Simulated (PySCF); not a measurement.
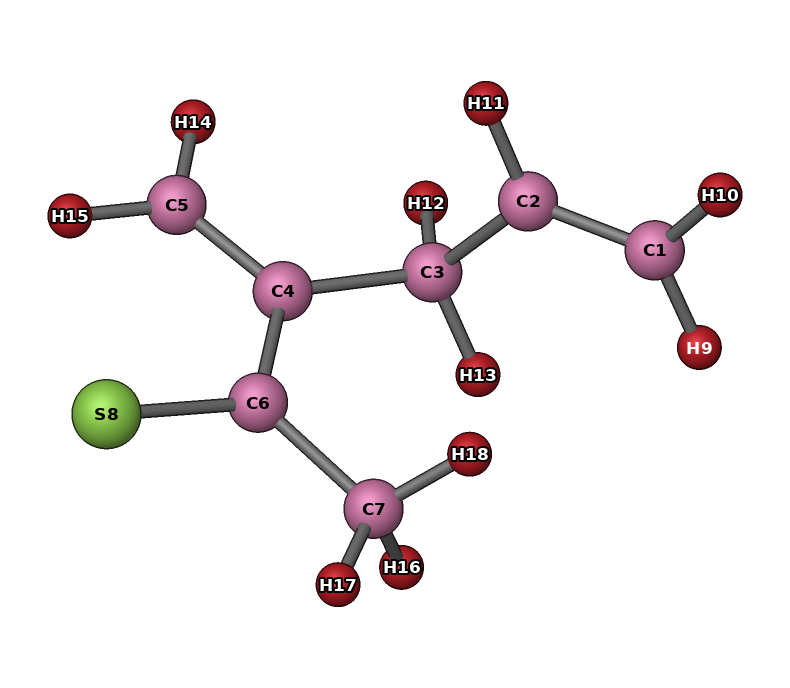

The questions are on isotropic NMR shieldings of the C atoms. Geometry: an end point of a reaction path computed with GFN2-xTB. Properties computed with GIAO PBE0/pcSseg-1 NMR shielding, non-relativistic, gas phase (PySCF 2.14.0).

Give the isotropic NMR shieldings of the C atoms atom by atom.

```tsv
atom	σ (ppm)
C1	61.9
C2	38.1
C3	141.6
C4	35.3
C5	48.3
C6	−71.5
C7	145.0
```

Cost: the PBE0/pcSseg-1 NMR shielding run behind this (18 atoms in its input) needed 76 s on one thread (processor not recorded).
